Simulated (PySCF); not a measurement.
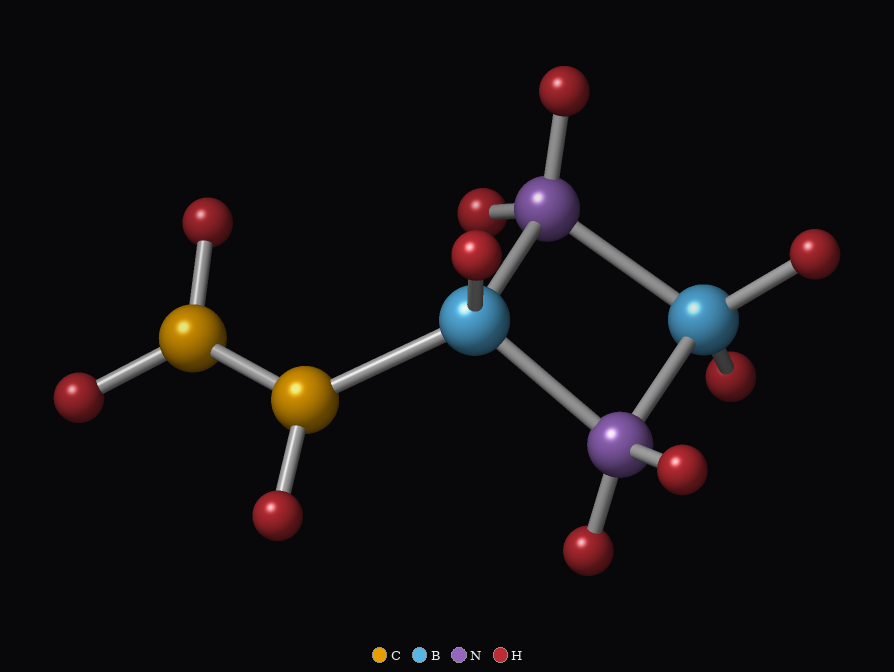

A ball-and-stick model of a molecule.

The geometry was computed by an optimisation with GFN2-xTB. No frequency run is at hand to confirm it as a minimum.

**What is the molecular formula?**

C₂H₁₀B₂N₂, 16 atoms: 2 carbon, 10 hydrogen, 2 boron and 2 nitrogen.

**Write the SMILES.**

C=C[BH-]1[NH2+][BH2-][NH2+]1

**Give the symmetry (Schoenflies symbol).**

C1.

**Describe its rings.**

Independent rings (smallest set): 1 of 4 members.

The parts below concern this one geometry. Atoms keep their numbers from picture to picture.

Geometry

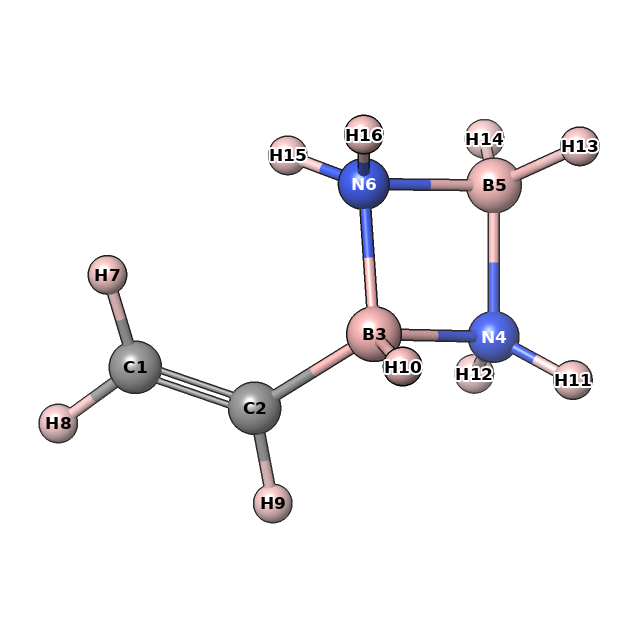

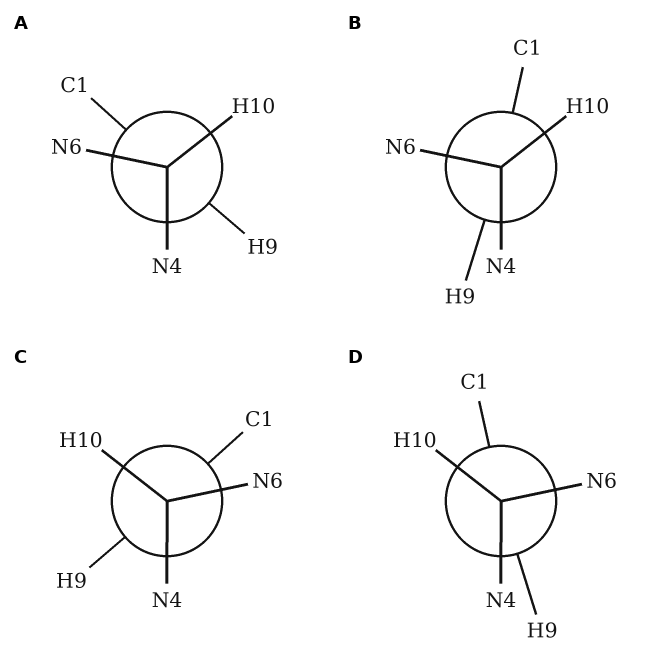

Depth is shown by fading: the farther an atom, the more it takes the colour of the background. Bonds that would overlap in a projection are set slightly apart. No frequency run is at hand to confirm it as a minimum.

**Which Newman projection shows the view along B3–C2, with B3 in front?**

C. The torsion angle N4–B3–C2–C1 is −132°, anticlinal.

Electronic properties

No frequency run is at hand to confirm it as a minimum. Level of theory: PBE0/def2-SVPD, gas phase (PySCF 2.14.0). Excitations: vertical, linear response.

Computed properties:

- dipole moment: 0.36 D
- HOMO energy (Kohn–Sham orbital): −7.20 eV
- LUMO energy (Kohn–Sham orbital): 0.07 eV
- HOMO–LUMO gap: 7.26 eV
- mean static polarisability: 70.4 bohr³
- lowest vertical singlet excitation: 6.43 eV
- its oscillator strength: 0.090
- brightest of the 6 lowest singlets: 7.17 eV
- its oscillator strength: 0.13

Ring current

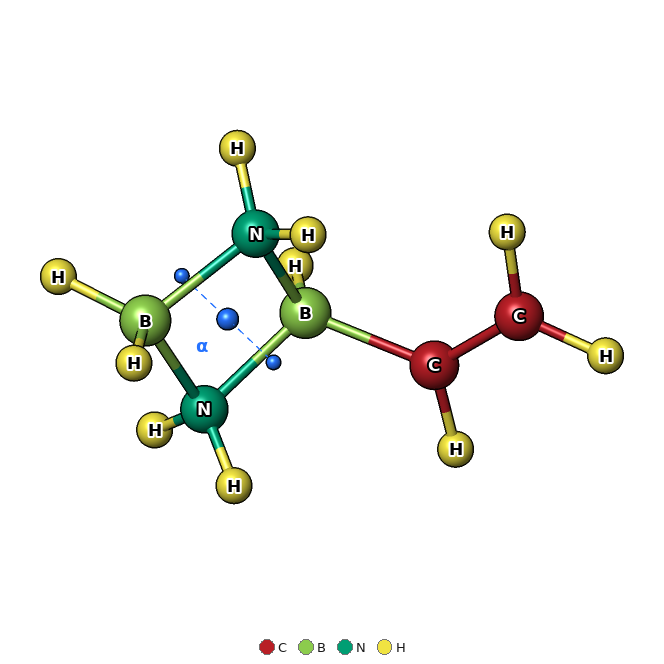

The small points mark where nucleus-independent chemical shifts (NICS) were computed: at the centre of each lettered ring and 1 Å above and below it. No frequency run is at hand to confirm it as a minimum. Properties computed with GIAO PBE0/pcSseg-1 NMR shielding, non-relativistic, gas phase (PySCF 2.14.0).

Give NICS(0), NICS(1) and the out-of-plane component NICS(1)zz for each ring (means of the two sides).

```json
{"ring": "α", "members": "B2N2", "NICS(0)": "−4.7", "NICS(1)": "−0.5", "NICS(1)zz": "2.1"}
```

Values in ppm.

Quadrupole coupling

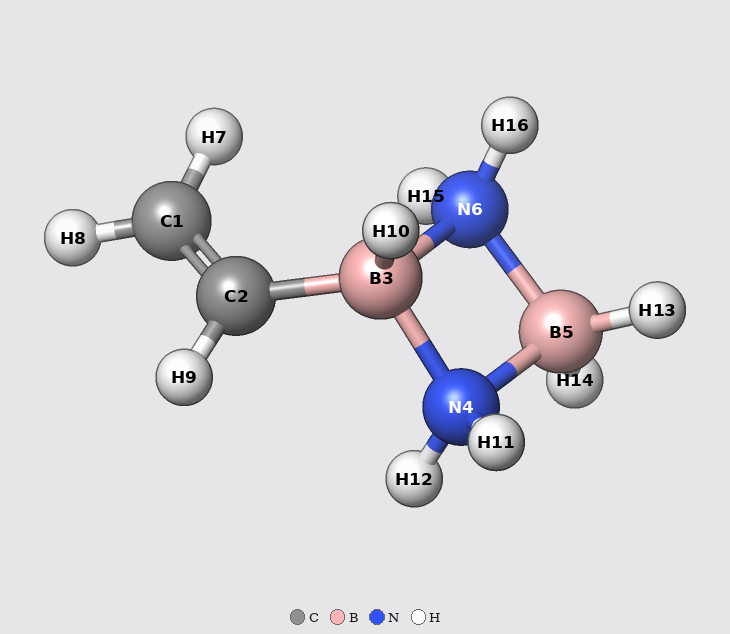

No frequency run is at hand to confirm it as a minimum. Electric field gradients from the ground-state density, PBE0/pcSseg-1 (PySCF 2.14.0), non-relativistic apart from any core potentials.

Give the largest field-gradient component, the quadrupole coupling constant and the asymmetry for 11B at B3 (Q = 40.59 mb), 14N at N4 (Q = 20.44 mb), 11B at B5 (Q = 40.59 mb), 14N at N6 (Q = 20.44 mb), 2H at H7 (Q = 2.86 mb), 2H at H8 (Q = 2.86 mb).

```tsv
atom	V_zz (a.u.)	e²qQ/h (MHz)	η
B3	−0.199	−1.90	0.70
N4	−0.510	−2.45	0.54
B5	−0.214	−2.04	0.68
N6	−0.496	−2.38	0.56
H7	0.335	0.225	0.06
H8	0.333	0.224	0.05
```

NMR shielding

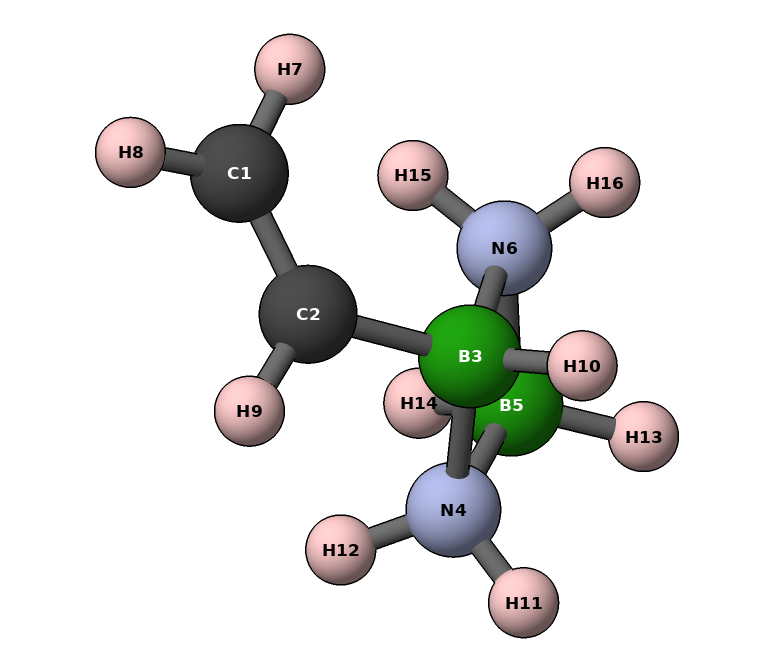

No frequency run is at hand to confirm it as a minimum. Properties computed with GIAO PBE0/pcSseg-1 NMR shielding, non-relativistic, gas phase (PySCF 2.14.0). Principal shieldings σ11 ≤ σ22 ≤ σ33, span Ω = σ33 − σ11, skew κ = 3(σiso − σ22)/Ω.

**Which C atom has the most anisotropic shielding?**

C2, with a span of 270 ppm.

Give the shielding tensors of the C atoms.

```tsv
atom	σ11	σ22	σ33	σiso	Ω	κ
C1	−55.5	74.5	170.7	63.2	226.2	−0.15
C2	−106.2	20.3	164.1	26.1	270.4	0.06
```

Shieldings and span in ppm.

The geometry is semi-empirical. Around B such bond lengths and angles can be off by a tenth of an ångström or more and by several degrees, and values that hang on the shape move with them.

Wall-clock times with 16 atoms in the input: PBE0/pcSseg-1 NMR shielding, 22 s; TDDFT PBE0/def2-SVPD, 29 s. They ran on one thread of Arm Neoverse V1. The times give a sense of scale, and aren't a controlled comparison. The hosts were shared with other jobs, which can slow a run.
